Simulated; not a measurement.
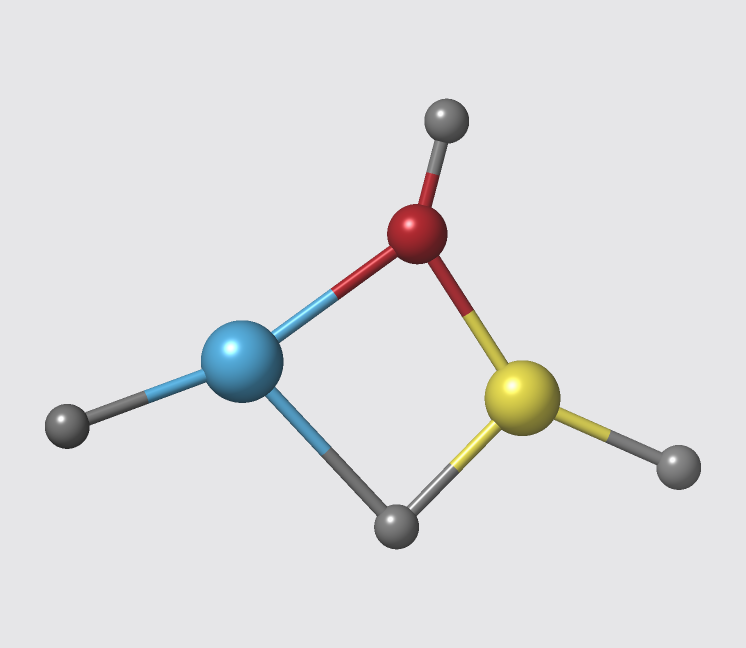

A ball-and-stick model of a molecule. Colours: carbon red, aluminium yellow, magnesium blue, hydrogen grey.

The species has charge −1 and is a spin singlet. Computed geometry: PBE0-D4/def2-TZVPD optimisation. No frequency run is at hand to confirm it as a minimum.

**Which formula does it have?**

CH4AlMg(-), 7 atoms: 1 carbon, 4 hydrogen, 1 aluminium and 1 magnesium.

**How many bonds of each kind are drawn?**

2 Mg–H, 2 Al–H, 1 C–Al, 1 C–H, 1 C–Mg. Sticks follow a distance rule.

Time and hardware: the PBE0-D4/def2-TZVPD run behind this (7 atoms in its input) took 14 s (wall time) on 2 threads of Arm Neoverse V2. The host was shared, and the program was a development build.
